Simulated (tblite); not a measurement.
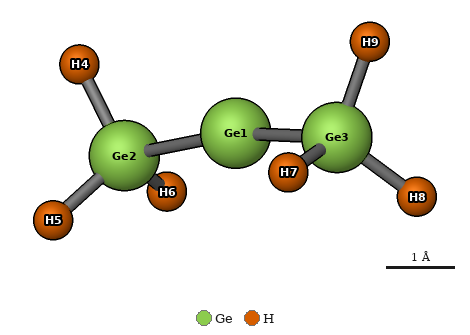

Fig. 1: The input geometry (ball-and-stick view, seen at a tilt; atoms are numbered from 1 in the order of the input). Sticks mark near contacts. Bond lengths as drawn: Ge–Ge 2.40 Å and Ge–H 1.47 to 1.54 Å.

**Geometry relaxation, with input and output: Ge$_{3}$H$_{6}$**

The run: geometry relaxation of Ge$_{3}$H$_{6}$, multiplicity 3, SMILES [GeH3][Ge][GeH3]. Method and program: GFN2-xTB geometry optimisation, gas phase (tblite 0.8.0).

The input
```
{"job": {"kind": "relax", "xc": "GFN2-xTB", "basis": "xTB"}, "charge": 0, "multiplicity": 3}
Ge     0.168613     0.700305     1.075522
Ge    -0.397678    -0.727459     2.920600
Ge     1.153358     1.971024    -0.700563
H     -1.408547     0.013723     3.808141
H      0.849050    -1.004934     3.737326
H     -0.977070    -1.990671     2.426575
H      2.501490     2.511423    -0.267396
H      1.314922     1.115302    -1.932688
H      0.234459     3.148543    -1.027001
```

The first line tells a small driver script what to run in tblite; the rest is the geometry in Å.

Hardware: 1 CPU thread, shared host.

Run as:
```bash
OMP_NUM_THREADS=1 python <driver script> task.json out
```

The program's output
```
step      E/eV     max force
  0    -237.40471    1.388
  1    -237.47043    1.445
  2    -237.76511    1.362
  3    -237.90498    1.455
  4    -237.98075    1.465
  5    -238.08839    1.090
  6    -238.14412    0.326
  7    -238.15425    0.309
  8    -238.16132    0.208
  9    -238.16820    0.221
 10    -238.17551    0.307
 11    -238.18524    0.357
 12    -238.19658    0.298
 13    -238.20681    0.266
 14    -238.21388    0.215
 15    -238.21928    0.195
 16    -238.22609    0.251
 17    -238.23475    0.264
 18    -238.24291    0.254
 19    -238.24993    0.244
 20    -238.25696    0.228
 21    -238.26373    0.255
 22    -238.27032    0.276
 23    -238.27684    0.237
 24    -238.28199    0.228
 25    -238.28583    0.184
 26    -238.28932    0.166
 27    -238.29264    0.207
 28    -238.29801    0.334
 29    -238.30912    0.481
 30    -238.32979    0.536
 31    -238.35201    0.525
 32    -238.37097    0.397
 33    -238.38121    0.245
 34    -238.37255    0.383
 35    -238.38591    0.192
 36    -238.38788    0.188
 37    -238.39504    0.110
 38    -238.39587    0.090
 39    -238.39662    0.057
 40    -238.39700    0.041
 41    -238.39730    0.044
 42    -238.39744    0.040
 43    -238.39756    0.027
 44    -238.39765    0.018
 45    -238.39773    0.018
 46    -238.39778    0.018
 47    -238.39781    0.013
 48    -238.39781    0.008
 49    -238.39782    0.006
```

Trajectory as extended XYZ (Å, eV, eV/Å), 26 frames, from step=0 to step=49
```
9
Properties=species:S:1:pos:R:3:forces:R:3 step=0 energy=-237.40471
Ge    0.1686    0.7003    1.0755   -1.2900   0.4850  -0.1720
Ge   -0.3977   -0.7275    2.9206    0.8920   0.8030  -0.0340
Ge    1.1534    1.9710   -0.7006    0.2480  -0.3420   0.5940
H    -1.4085    0.0137    3.8081    0.2250  -0.2870  -0.2340
H     0.8491   -1.0049    3.7373   -0.1800  -0.2520   0.2930
H    -0.9771   -1.9907    2.4266   -0.2870  -0.4880   0.0420
H     2.5015    2.5114   -0.2674    0.1000   0.1960  -0.3200
H     1.3149    1.1153   -1.9327    0.0850   0.1720  -0.2170
H     0.2345    3.1485   -1.0270    0.2050  -0.2870   0.0480
9
Properties=species:S:1:pos:R:3:forces:R:3 step=2 energy=-237.76511
Ge    0.0110    0.7592    1.0523   -1.2320   0.5220  -0.2530
Ge   -0.3088   -0.6603    2.9099   -0.3690  -0.7580  -0.2980
Ge    1.1831    1.9334   -0.6409    0.0820  -0.0770  -0.3250
H    -1.3828   -0.0179    3.7823    0.1660  -0.1000  -0.0710
H     0.8348   -1.0356    3.7763    0.3170  -0.2690   0.5060
H    -1.0004   -2.0272    2.4392    0.3500   0.5950   0.3500
H     2.5168    2.5354   -0.3041    0.3080   0.1890  -0.1590
H     1.3250    1.1374   -1.9543    0.1060   0.2430   0.1280
H     0.2599    3.1127   -1.0201    0.2720  -0.3450   0.1230
9
Properties=species:S:1:pos:R:3:forces:R:3 step=4 energy=-237.98075
Ge   -0.2079    0.8457    1.0177   -0.5620   0.3590  -0.1180
Ge   -0.2330   -0.6204    2.8875   -0.7870  -1.2150  -0.2230
Ge    1.2152    1.8910   -0.5958   -0.0940   0.1090  -0.6460
H    -1.3476   -0.0555    3.7527    0.0680   0.0560   0.1110
H     0.8333   -1.0797    3.8391    0.2680  -0.0880   0.2370
H    -1.0089   -2.0430    2.4655    0.6020   0.8050   0.2780
H     2.5463    2.5681   -0.3494    0.1720   0.0020  -0.0080
H     1.3416    1.1713   -1.9696    0.1410   0.1250   0.2860
H     0.2997    3.0598   -1.0071    0.1920  -0.1530   0.0830
9
Properties=species:S:1:pos:R:3:forces:R:3 step=6 energy=-238.14412
Ge   -0.3408    0.9106    0.9967   -0.0230   0.0900   0.0590
Ge   -0.2516   -0.6792    2.8663   -0.0790  -0.3100   0.0570
Ge    1.2209    1.8796   -0.6183    0.0670   0.0570   0.1720
H    -1.3265   -0.0690    3.7487   -0.0040  -0.0020   0.1490
H     0.8474   -1.1040    3.8792   -0.1740   0.0860  -0.2630
H    -0.9711   -2.0027    2.4928    0.2420   0.1200   0.1010
H     2.5688    2.5798   -0.3701   -0.1260  -0.1860  -0.0110
H     1.3614    1.1931   -1.9576    0.1710  -0.1160  -0.1320
H     0.3303    3.0290   -0.9971   -0.0720   0.2620  -0.1340
9
Properties=species:S:1:pos:R:3:forces:R:3 step=8 energy=-238.16132
Ge   -0.3184    0.9057    1.0033   -0.1090   0.0870   0.0850
Ge   -0.2676   -0.6986    2.8712    0.0390   0.1360   0.0530
Ge    1.2180    1.8879   -0.6208   -0.0630   0.0140   0.0570
H    -1.3301   -0.0649    3.7589    0.0420  -0.0730   0.0840
H     0.8420   -1.0959    3.8618   -0.1120   0.0280  -0.1730
H    -0.9585   -1.9954    2.4947    0.0560  -0.1740   0.0480
H     2.5616    2.5682   -0.3648   -0.0170  -0.1050  -0.0050
H     1.3676    1.1848   -1.9597    0.1460  -0.0470  -0.0530
H     0.3239    3.0455   -1.0040    0.0190   0.1350  -0.0970
9
Properties=species:S:1:pos:R:3:forces:R:3 step=10 energy=-238.17551
Ge   -0.3378    0.9208    1.0116   -0.0790   0.0700   0.0900
Ge   -0.2697   -0.7012    2.8750   -0.1340   0.2460  -0.1220
Ge    1.2141    1.8902   -0.6128   -0.2230  -0.0160  -0.2110
H    -1.3253   -0.0725    3.7715    0.0270  -0.0810   0.0770
H     0.8286   -1.0924    3.8410    0.1130  -0.0230   0.0060
H    -0.9426   -2.0037    2.5046    0.0110  -0.1940   0.0220
H     2.5580    2.5535   -0.3667    0.0870  -0.0340   0.0490
H     1.3876    1.1785   -1.9672    0.0820   0.0390   0.1350
H     0.3256    3.0640   -1.0165    0.1170  -0.0070  -0.0470
9
Properties=species:S:1:pos:R:3:forces:R:3 step=12 energy=-238.19658
Ge   -0.3981    0.9625    1.0294    0.0390   0.0790   0.0260
Ge   -0.2828   -0.6915    2.8677   -0.1640   0.1060  -0.1990
Ge    1.1929    1.8903   -0.6148   -0.1200   0.0110  -0.2710
H    -1.3127   -0.0945    3.7990   -0.0920  -0.0370   0.1130
H     0.8167   -1.0915    3.8116    0.2870   0.0120   0.0800
H    -0.9106   -2.0295    2.5272   -0.0370  -0.1060  -0.0280
H     2.5602    2.5267   -0.3693   -0.0020  -0.0440   0.1160
H     1.4309    1.1736   -1.9691   -0.0410   0.0530   0.2060
H     0.3421    3.0911   -1.0412    0.1310  -0.0750  -0.0440
9
Properties=species:S:1:pos:R:3:forces:R:3 step=14 energy=-238.21388
Ge   -0.4217    0.9934    1.0490    0.0350   0.1500  -0.0640
Ge   -0.3096   -0.6812    2.8543    0.0550  -0.1140   0.0170
Ge    1.1662    1.8962   -0.6369    0.1190   0.0150  -0.0050
H    -1.3123   -0.1114    3.8320   -0.1240  -0.0400   0.0660
H     0.8244   -1.0841    3.7836    0.1780   0.1120  -0.0460
H    -0.8870   -2.0569    2.5409   -0.0810  -0.0080  -0.0530
H     2.5575    2.4977   -0.3586   -0.1470  -0.0670   0.1240
H     1.4617    1.1686   -1.9573   -0.1080  -0.0080   0.0510
H     0.3595    3.1151   -1.0666    0.0740  -0.0400  -0.0900
9
Properties=species:S:1:pos:R:3:forces:R:3 step=16 energy=-238.22609
Ge   -0.4152    1.0165    1.0585   -0.0320   0.1510  -0.0500
Ge   -0.3274   -0.6828    2.8488    0.1200  -0.0960   0.1580
Ge    1.1551    1.9034   -0.6552    0.1050  -0.0220   0.2270
H    -1.3243   -0.1226    3.8578   -0.0170  -0.1020  -0.0570
H     0.8457   -1.0677    3.7601    0.0440   0.1350  -0.1180
H    -0.8812   -2.0748    2.5419   -0.0770   0.0360  -0.0370
H     2.5434    2.4741   -0.3379   -0.1000  -0.0210   0.1070
H     1.4688    1.1629   -1.9439   -0.0890  -0.0740  -0.1180
H     0.3738    3.1282   -1.0895    0.0460  -0.0060  -0.1110
9
Properties=species:S:1:pos:R:3:forces:R:3 step=18 energy=-238.24291
Ge   -0.4318    1.0734    1.0677   -0.0610   0.0050   0.0730
Ge   -0.3401   -0.6891    2.8487    0.0070   0.0320   0.0970
Ge    1.1467    1.9081   -0.6611   -0.1230  -0.0880   0.1790
H    -1.3395   -0.1530    3.8912    0.1200  -0.1530  -0.1640
H     0.8809   -1.0357    3.7190   -0.0330   0.1070  -0.1130
H    -0.8763   -2.1000    2.5444   -0.0140   0.1300  -0.0090
H     2.5180    2.4382   -0.3014    0.1180   0.0800   0.1300
H     1.4763    1.1510   -1.9343   -0.0790  -0.0820  -0.1180
H     0.4043    3.1444   -1.1338    0.0640  -0.0310  -0.0750
9
Properties=species:S:1:pos:R:3:forces:R:3 step=20 energy=-238.25696
Ge   -0.4650    1.1245    1.0768   -0.0360  -0.1450   0.1720
Ge   -0.3422   -0.6915    2.8530   -0.0860   0.1050  -0.1230
Ge    1.1369    1.9019   -0.6491   -0.1380  -0.0720  -0.0580
H    -1.3415   -0.1902    3.9032    0.1080  -0.1020  -0.0900
H     0.9071   -1.0052    3.6837   -0.0220   0.0640  -0.0640
H    -0.8747   -2.1087    2.5469    0.0550   0.1750  -0.0050
H     2.5070    2.4185   -0.2659    0.1360   0.0670   0.1170
H     1.4750    1.1385   -1.9354   -0.0870  -0.0300   0.0590
H     0.4360    3.1493   -1.1726    0.0690  -0.0620  -0.0080
9
Properties=species:S:1:pos:R:3:forces:R:3 step=22 energy=-238.27032
Ge   -0.4868    1.1517    1.0981   -0.0400  -0.1560   0.1530
Ge   -0.3483   -0.6855    2.8500    0.0200   0.0830  -0.2630
Ge    1.1203    1.8920   -0.6400    0.0880   0.0160  -0.1020
H    -1.3360   -0.2285    3.9041   -0.0060   0.0080   0.0700
H     0.9268   -0.9715    3.6468   -0.0400   0.0390  -0.0520
H    -0.8722   -2.1007    2.5455    0.0850   0.1250  -0.0370
H     2.5058    2.4078   -0.2248   -0.0720  -0.0440   0.0230
H     1.4629    1.1235   -1.9334   -0.0670  -0.0170   0.1630
H     0.4660    3.1485   -1.2058    0.0320  -0.0550   0.0450
9
Properties=species:S:1:pos:R:3:forces:R:3 step=24 energy=-238.28199
Ge   -0.4962    1.1589    1.1313   -0.0490  -0.0010  -0.0200
Ge   -0.3566   -0.6716    2.8306    0.1000   0.0160  -0.0920
Ge    1.1073    1.8868   -0.6405    0.1710   0.0560   0.0640
H    -1.3318   -0.2602    3.9115   -0.0150   0.0680   0.0720
H     0.9390   -0.9369    3.6050   -0.0610   0.0300  -0.0640
H    -0.8629   -2.0868    2.5399    0.0720   0.0260  -0.0960
H     2.4991    2.3928   -0.1849   -0.1920  -0.1070  -0.0610
H     1.4484    1.1061   -1.9197   -0.0210  -0.0540   0.1280
H     0.4923    3.1483   -1.2327   -0.0050  -0.0340   0.0690
9
Properties=species:S:1:pos:R:3:forces:R:3 step=26 energy=-238.28932
Ge   -0.5119    1.1696    1.1489   -0.0130   0.0850  -0.1420
Ge   -0.3567   -0.6622    2.8129   -0.0190   0.0260   0.1070
Ge    1.1085    1.8868   -0.6370   -0.0520   0.0080   0.1200
H    -1.3293   -0.2771    3.9224    0.0770   0.0540  -0.0480
H     0.9445   -0.9139    3.5746   -0.0110   0.0180  -0.0450
H    -0.8506   -2.0792    2.5314    0.0600  -0.0250  -0.1280
H     2.4826    2.3745   -0.1645   -0.0440  -0.0570  -0.0350
H     1.4410    1.0920   -1.9018    0.0070  -0.0840   0.0910
H     0.5105    3.1465   -1.2464   -0.0060  -0.0250   0.0800
9
Properties=species:S:1:pos:R:3:forces:R:3 step=28 energy=-238.29801
Ge   -0.5429    1.1992    1.1564    0.0220   0.0570  -0.1530
Ge   -0.3577   -0.6500    2.7998   -0.1350   0.0550   0.1030
Ge    1.1050    1.8858   -0.6216   -0.3200  -0.0930   0.0250
H    -1.3198   -0.2964    3.9337    0.1030   0.0470  -0.0870
H     0.9536   -0.8837    3.5332    0.0720   0.0040   0.0000
H    -0.8292   -2.0737    2.5115    0.0570  -0.0130  -0.1340
H     2.4591    2.3458   -0.1413    0.2100   0.0310   0.0530
H     1.4346    1.0680   -1.8720    0.0040  -0.0830   0.1080
H     0.5359    3.1422   -1.2591   -0.0130  -0.0050   0.0840
9
Properties=species:S:1:pos:R:3:forces:R:3 step=30 energy=-238.32979
Ge   -0.6539    1.3105    1.1778    0.0050  -0.0550  -0.0840
Ge   -0.3761   -0.5937    2.7547   -0.1310   0.0190  -0.0470
Ge    1.0532    1.8683   -0.5575   -0.4680  -0.1660  -0.1920
H    -1.2698   -0.3711    3.9631    0.0370   0.0700  -0.0270
H     0.9986   -0.7559    3.3644    0.1480   0.0030   0.0560
H    -0.7409   -2.0411    2.4137    0.0270   0.0650  -0.1210
H     2.3936    2.2402   -0.0332    0.4900   0.1050   0.1910
H     1.3977    0.9595   -1.7411   -0.0440  -0.0760   0.1370
H     0.6361    3.1206   -1.3013   -0.0630   0.0350   0.0880
9
Properties=species:S:1:pos:R:3:forces:R:3 step=32 energy=-238.37097
Ge   -0.7950    1.4223    1.1921   -0.1080  -0.0690   0.0090
Ge   -0.3881   -0.5032    2.6817    0.0510  -0.0400  -0.0910
Ge    0.9747    1.8295   -0.4547   -0.1250  -0.0450  -0.2680
H    -1.1815   -0.4550    3.9668   -0.0140   0.0580   0.0350
H     1.0570   -0.5712    3.1407    0.0720   0.0240   0.0600
H    -0.6191   -1.9467    2.2326   -0.0420   0.0630  -0.0810
H     2.3246    2.1159    0.1254    0.3500   0.0210   0.1850
H     1.3015    0.7907   -1.5275   -0.0570  -0.0620   0.0960
H     0.7644    3.0550   -1.3166   -0.1260   0.0500   0.0550
9
Properties=species:S:1:pos:R:3:forces:R:3 step=34 energy=-238.37255
Ge   -0.9322    1.5124    1.2062   -0.0440  -0.0640  -0.0110
Ge   -0.3881   -0.4266    2.6094    0.1490  -0.0650   0.2000
Ge    0.9124    1.7908   -0.3759    0.2400   0.2480  -0.1650
H    -1.1038   -0.5282    3.9630    0.1270   0.0540  -0.1880
H     1.1123   -0.4112    2.9591   -0.1730   0.0360   0.0380
H    -0.5216   -1.8520    2.0716   -0.0850   0.0270  -0.0550
H     2.2820    2.0171    0.2713   -0.0430  -0.0740   0.0370
H     1.2063    0.6448   -1.3396   -0.0390  -0.0440   0.0270
H     0.8714    2.9902   -1.3248   -0.1330  -0.1180   0.1170
9
Properties=species:S:1:pos:R:3:forces:R:3 step=36 energy=-238.38788
Ge   -0.8718    1.4557    1.1891   -0.0740  -0.0160  -0.0010
Ge   -0.3765   -0.4558    2.6383    0.0540  -0.0170  -0.0210
Ge    0.9451    1.8044   -0.4057    0.1130   0.0410   0.0130
H    -1.1304   -0.4833    3.9490   -0.0070   0.0280   0.0150
H     1.0861   -0.4810    3.0497    0.0360   0.0170   0.0450
H    -0.5682   -1.8764    2.1206   -0.0480  -0.0040  -0.0480
H     2.3114    2.0677    0.2089    0.0520  -0.0750   0.0560
H     1.2304    0.6998   -1.4082    0.0090  -0.0910  -0.0010
H     0.8126    3.0061   -1.3011   -0.1350   0.1170  -0.0580
9
Properties=species:S:1:pos:R:3:forces:R:3 step=38 energy=-238.39587
Ge   -0.8666    1.4365    1.1762    0.0070  -0.0090  -0.0200
Ge   -0.3636   -0.4623    2.6418   -0.0560   0.0090  -0.0690
Ge    0.9642    1.8129   -0.4131   -0.0160  -0.0200   0.0750
H    -1.1345   -0.4602    3.9448    0.0000  -0.0120  -0.0080
H     1.0879   -0.4915    3.0779    0.0690  -0.0210   0.0320
H    -0.5853   -1.8788    2.1093    0.0010   0.0500   0.0290
H     2.3336    2.0658    0.2081    0.0020  -0.0400  -0.0210
H     1.2306    0.6909   -1.4105    0.0270   0.0160   0.0120
H     0.7722    3.0241   -1.2938   -0.0330   0.0270  -0.0290
9
Properties=species:S:1:pos:R:3:forces:R:3 step=40 energy=-238.39700
Ge   -0.8654    1.4296    1.1703    0.0150  -0.0030  -0.0180
Ge   -0.3644   -0.4647    2.6401    0.0140   0.0300  -0.0030
Ge    0.9680    1.8150   -0.4129   -0.0390  -0.0040   0.0090
H    -1.1358   -0.4521    3.9437   -0.0120  -0.0170  -0.0200
H     1.0873   -0.5033    3.0929    0.0150  -0.0100  -0.0040
H    -0.5886   -1.8800    2.1147   -0.0090   0.0140   0.0170
H     2.3407    2.0658    0.1975    0.0150  -0.0170  -0.0030
H     1.2390    0.6956   -1.4151    0.0100   0.0320   0.0160
H     0.7577    3.0313   -1.2907   -0.0090  -0.0250   0.0050
9
Properties=species:S:1:pos:R:3:forces:R:3 step=42 energy=-238.39744
Ge   -0.8634    1.4250    1.1652   -0.0010   0.0030  -0.0010
Ge   -0.3617   -0.4627    2.6391    0.0360   0.0040   0.0190
Ge    0.9684    1.8140   -0.4103   -0.0060   0.0190  -0.0140
H    -1.1373   -0.4494    3.9392   -0.0230  -0.0080  -0.0070
H     1.0887   -0.5102    3.1022   -0.0060  -0.0030  -0.0200
H    -0.5931   -1.8782    2.1176   -0.0030   0.0120   0.0080
H     2.3451    2.0682    0.1915    0.0030  -0.0160   0.0030
H     1.2405    0.7011   -1.4169    0.0100   0.0090   0.0050
H     0.7513    3.0296   -1.2872   -0.0110  -0.0180   0.0070
9
Properties=species:S:1:pos:R:3:forces:R:3 step=44 energy=-238.39765
Ge   -0.8607    1.4232    1.1636   -0.0080   0.0000   0.0090
Ge   -0.3583   -0.4622    2.6406    0.0020  -0.0060   0.0140
Ge    0.9686    1.8149   -0.4107    0.0150   0.0080  -0.0060
H    -1.1409   -0.4495    3.9371   -0.0110   0.0000  -0.0080
H     1.0901   -0.5134    3.1052    0.0050  -0.0050  -0.0130
H    -0.5969   -1.8775    2.1207    0.0060   0.0150   0.0030
H     2.3470    2.0684    0.1898   -0.0090  -0.0130  -0.0010
H     1.2419    0.7051   -1.4191    0.0100  -0.0020   0.0000
H     0.7478    3.0283   -1.2868   -0.0100   0.0030  -0.0010
9
Properties=species:S:1:pos:R:3:forces:R:3 step=46 energy=-238.39778
Ge   -0.8622    1.4246    1.1643   -0.0040  -0.0020   0.0080
Ge   -0.3571   -0.4609    2.6411   -0.0150   0.0060   0.0090
Ge    0.9678    1.8161   -0.4102    0.0100  -0.0120  -0.0020
H    -1.1424   -0.4515    3.9365    0.0020   0.0030  -0.0090
H     1.0921   -0.5118    3.1004    0.0100  -0.0050  -0.0010
H    -0.5955   -1.8746    2.1200    0.0050   0.0040  -0.0030
H     2.3461    2.0636    0.1923   -0.0070  -0.0010  -0.0010
H     1.2428    0.7038   -1.4161    0.0030   0.0020   0.0000
H     0.7470    3.0279   -1.2879   -0.0030   0.0060  -0.0010
9
Properties=species:S:1:pos:R:3:forces:R:3 step=48 energy=-238.39781
Ge   -0.8645    1.4258    1.1652    0.0000   0.0010   0.0020
Ge   -0.3577   -0.4594    2.6407   -0.0010   0.0040   0.0020
Ge    0.9672    1.8155   -0.4092   -0.0010  -0.0080  -0.0020
H    -1.1415   -0.4526    3.9361   -0.0010   0.0020   0.0000
H     1.0931   -0.5097    3.0967    0.0030  -0.0020   0.0000
H    -0.5932   -1.8726    2.1178    0.0010   0.0000  -0.0040
H     2.3448    2.0610    0.1943   -0.0020   0.0020   0.0020
H     1.2424    0.7018   -1.4131    0.0020   0.0010  -0.0040
H     0.7479    3.0274   -1.2881   -0.0010  -0.0010   0.0030
9
Properties=species:S:1:pos:R:3:forces:R:3 step=49 energy=-238.39782
Ge   -0.8646    1.4258    1.1653    0.0010   0.0020   0.0010
Ge   -0.3577   -0.4591    2.6407    0.0030   0.0010  -0.0010
Ge    0.9672    1.8152   -0.4091   -0.0030  -0.0040  -0.0010
H    -1.1414   -0.4525    3.9359   -0.0030   0.0020   0.0030
H     1.0932   -0.5098    3.0966    0.0010  -0.0020   0.0000
H    -0.5931   -1.8724    2.1176    0.0010   0.0010  -0.0040
H     2.3446    2.0610    0.1944   -0.0010   0.0020   0.0030
H     1.2424    0.7018   -1.4130    0.0020  -0.0010  -0.0050
H     0.7479    3.0273   -1.2879   -0.0010  -0.0020   0.0030
```

Results in brief

- outcome: converged
- total energy: −238.3978 eV
- wall time: 0.79 s
- peak memory: 0.18 GiB

Hardware used: one thread of Arm Neoverse V1. The machine was shared with other jobs.
